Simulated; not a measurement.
# Run report: BCl₃, geometry relaxation

The run: geometry relaxation of BCl₃, SMILES ClB(Cl)Cl. Method and program: B3LYP/def2-SVP, RKS.

The geometry comes from this level: PBE0-D4/def2-TZVP. Figures and captions count atoms from 1; the log counts them from 0 in places.

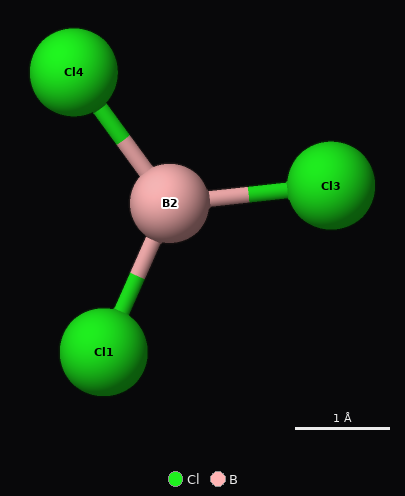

**Figure 1.** The starting structure (ball-and-stick view, seen on its broad side; atoms are numbered from 1 in the order of the input). Bond lengths as drawn: B–Cl 1.74 Å.

### Key numbers

| quantity | value |
| --- | --- |
| outcome | converged |
| total energy | −1405.165257 hartree |
| basis functions | 68 |
| largest force | 0.002 eV/Å |
| SCF solution under orbital rotations | stable |
| dipole moment | 0.00 D |
| hardware | 1 thread of Intel Xeon @ 2.50GHz (Skylake/Cascade Lake), 12 GiB of memory available, shared host |
| wall time | 12 s |
| peak memory | 0.15 GiB |

### Input
```yaml
crystal:
  periodic: [false, false, false]
  atoms:
    - {symbol: Cl, position_ang: [-0.257920, 0.516440, 1.638340]}
    - {symbol: B, position_ang: [-0.000000, 0.000000, -0.000010]}
    - {symbol: Cl, position_ang: [0.942010, -1.423060, -0.324000]}
    - {symbol: Cl, position_ang: [-0.684100, 0.906610, -1.314320]}
basis:
  gaussian:
    orbitals: def2-SVP
hamiltonian:
  xc: {name: B3LYP}
relax: {}
```

Command:
```bash
dft run input.yaml --threads 1 --pin off --max-ram 3480MiB --events-out events.jsonl --progress --plain --runs-dir runs
```

### Output
```
The last accepted step is kept in runs//last_step.txt (removed where the run ends without a failure and the disk answers)
Functional definition: B3LYP
  name "B3LYP"
  parameter a0 = 0.2
  parameter ax = 0.72
  parameter ac = 0.81
  exchange = (1 - a0 - ax)*slater_x + ax*b88_x + a0*exact_x
  correlation = (1 - ac)*vwn_rpa_c + ac*lyp_c
680 factors; integrals over basis functions are off by at most 2.7e-4 eV
mean field evaluation 1: about -38236.1981 eV, gradient 1.0e1 eV
mean field evaluation 2: about -38236.3536 eV, gradient 6.7e0 eV
mean field evaluation 4: about -38236.4477 eV, gradient 1.5e-1 eV
mean field evaluation 8: about -38236.4854 eV, gradient 1.4e-2 eV
mean field -38236.48543415 eV, -1405.1649220843 hartree, gradient 5.5e-5 eV, S^2 0.000000; 0 other end points of the search recorded, 0 dependent functions left out
the calculation of the forces begins
reference -38236.48562498 eV, -1405.1649290971 hartree; 28, 28 occupied and 40, 40 virtual orbitals, 680 factors
relax step   1: F+E_penalty+E_count = -38236.48543415 eV  Δ(F+E_penalty+E_count) = +0.000e0 eV  max|allowed force component| = 3.972e-1 eV/Å  Δτ_max = 0.0000 Å  (23 SCF iters, accepted)
these checks for a lower state are left out or cut short: starts, cluster_reference, orbital_swaps, neighbouring_geometries, increment
680 factors; integrals over basis functions are off by at most 2.7e-4 eV
mean field evaluation 16: about -38236.4923 eV, gradient 1.8e-1 eV
mean field -38236.49240360 eV, -1405.1651782070 hartree, gradient 5.4e-6 eV, S^2 0.000000; 0 other end points of the search recorded, 0 dependent functions left out
the calculation of the forces begins
reference -38236.49259492 eV, -1405.1651852376 hartree; 28, 28 occupied and 40, 40 virtual orbitals, 680 factors
relax step   2: F+E_penalty+E_count = -38236.49240360 eV  Δ(F+E_penalty+E_count) = -6.969e-3 eV  max|allowed force component| = 1.833e-1 eV/Å  Δτ_max = 0.0076 Å  (29 SCF iters, accepted)
these checks for a lower state are left out or cut short: starts, cluster_reference, orbital_swaps, neighbouring_geometries, increment
680 factors; integrals over basis functions are off by at most 2.6e-4 eV
mean field -38236.46773562 eV, -1405.1642716753 hartree, gradient 5.4e-6 eV, S^2 0.000000; 0 other end points of the search recorded, 0 dependent functions left out
the calculation of the forces begins
reference -38236.46792807 eV, -1405.1642787477 hartree; 28, 28 occupied and 40, 40 virtual orbitals, 680 factors
relax step   3: F+E_penalty+E_count = -38236.46773562 eV  Δ(F+E_penalty+E_count) = +2.467e-2 eV  max|allowed force component| = 5.223e-1 eV/Å  Δτ_max = 0.0638 Å  (28 SCF iters, rejected (line search))
these checks for a lower state are left out or cut short: starts, cluster_reference, orbital_swaps, neighbouring_geometries, increment
680 factors; integrals over basis functions are off by at most 2.6e-4 eV
mean field evaluation 32: about -38236.4944 eV, gradient 3.9e-4 eV
mean field -38236.49435166 eV, -1405.1652497969 hartree, gradient 5.4e-6 eV, S^2 0.000000; 0 other end points of the search recorded, 0 dependent functions left out
the calculation of the forces begins
reference -38236.49454341 eV, -1405.1652568433 hartree; 28, 28 occupied and 40, 40 virtual orbitals, 680 factors
relax step   4: F+E_penalty+E_count = -38236.49435166 eV  Δ(F+E_penalty+E_count) = -1.948e-3 eV  max|allowed force component| = 1.597e-3 eV/Å  Δτ_max = 0.0068 Å  (29 SCF iters, accepted)
```

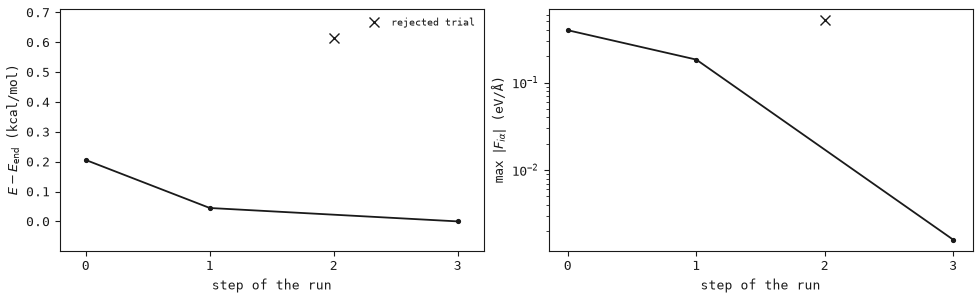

**Figure 2.** Progress of the relaxation, step by step (the first geometry is step 0 here and step 1 in the log). The largest moves after the best rigid fit, 0.014 Å, are those of Cl1, Cl3 and Cl4. B stays in place. Among the contacts that change: B2–Cl3 1.737 → 1.751 Å. Over 3 geometry steps the energy falls by 0.21 kcal/mol. The largest force component goes from 0.4 to 0.0016 eV/Å. The line search rejected the trial step at point 2 (counted from 0) and went back. (Atoms are counted from 1 in the order of the input.)

```
680 factors; integrals over basis functions are off by at most 2.6e-4 eV
mean field -38236.49435166 eV, -1405.1652497969 hartree, gradient 5.4e-6 eV, S^2 0.000000; 1 other end points of the search recorded, 0 dependent functions left out
the calculation of the forces begins
reference -38236.49454341 eV, -1405.1652568433 hartree; 28, 28 occupied and 40, 40 virtual orbitals, 680 factors
Total energy: -38236.49454341 eV, -1405.1652568433 hartree
Atom 0 at    -0.260091     0.520663     1.651879 Å, force     0.000697    -0.000116    -0.001492 eV/Å
Atom 1 at     0.000142     0.000099    -0.000007 Å, force    -0.001392    -0.001043     0.000122 eV/Å
Atom 2 at     0.949728    -1.434824    -0.326676 Å, force    -0.000362     0.001597     0.000259 eV/Å
Atom 3 at    -0.689789     0.914052    -1.325186 Å, force     0.001058    -0.000438     0.001112 eV/Å
Dipole moment:     0.000048     0.000036    -0.000011 e Å
```

### Trajectory as extended XYZ (Å, eV, eV/Å), 4 frames, from step=1 to step=4
```
4
Properties=species:S:1:pos:R:3:forces:R:3 step=1 energy=-38236.48543
Cl   -0.2579    0.5164    1.6383   -0.0625   0.1252   0.3972
B     0.0000    0.0000    0.0000    0.0002  -0.0004   0.0004
Cl    0.9420   -1.4231   -0.3240    0.2282  -0.3447  -0.0785
Cl   -0.6841    0.9066   -1.3143   -0.1660   0.2199  -0.3190
4
Properties=species:S:1:pos:R:3:forces:R:3 step=2 energy=-38236.49240
Cl   -0.2589    0.5188    1.6455   -0.0298   0.0571   0.1833
B    -0.0003   -0.0002    0.0000    0.0031   0.0018   0.0001
Cl    0.9462   -1.4292   -0.3254    0.1043  -0.1597  -0.0362
Cl   -0.6870    0.9106   -1.3201   -0.0776   0.1008  -0.1472
4
Properties=species:S:1:pos:R:3:forces:R:3 step=3 energy=-38236.46774 accepted=F
Cl   -0.2776    0.5090    1.6531    0.1800   0.1056  -0.0472
B     0.0526    0.0355   -0.0029   -0.5223  -0.3524   0.0288
Cl    0.9324   -1.4468   -0.3258    0.1525   0.1502  -0.0022
Cl   -0.7074    0.9024   -1.3244    0.1898   0.0966   0.0206
4
Properties=species:S:1:pos:R:3:forces:R:3 step=4 energy=-38236.49435
Cl   -0.2601    0.5207    1.6519    0.0007  -0.0001  -0.0015
B     0.0001    0.0001    0.0000   -0.0014  -0.0010   0.0001
Cl    0.9497   -1.4348   -0.3267   -0.0004   0.0016   0.0003
Cl   -0.6898    0.9141   -1.3252    0.0011  -0.0004   0.0011
```
